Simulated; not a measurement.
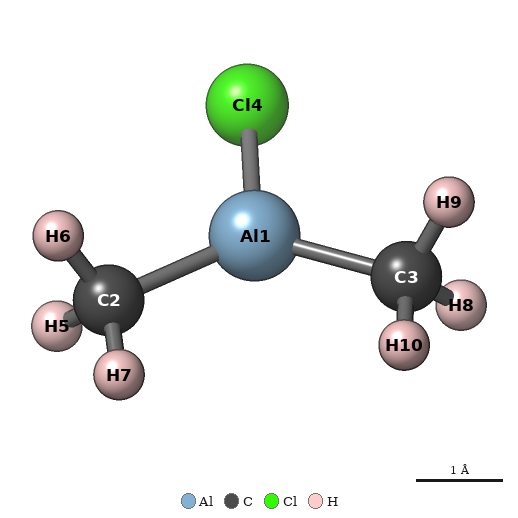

Atoms carry their numbers in the input. The geometry was computed by an optimisation with PBE0-D4/def2-TZVP.

### What is the geometry at C3?

C3 has 4 neighbours (Al1 at 1.94, H8 at 1.09, H9 at 1.09, H10 at 1.09 Å); the arrangement is tetrahedral.

### Describe the coordination of atom 2.

C2 has 4 neighbours (Al1 at 1.94, H5 at 1.09, H6 at 1.10, H7 at 1.09 Å); the arrangement is tetrahedral.

### What is the geometry at Al1?

Al1 has 3 neighbours (C2 at 1.94, C3 at 1.94, Cl4 at 2.11 Å); the arrangement is trigonal planar.

The PBE0-D4/def2-TZVP relaxation behind this (10 atoms in its input) took 33 s of wall time on 8 threads of Arm Neoverse V1. The host was shared with other jobs. The program was a development build.
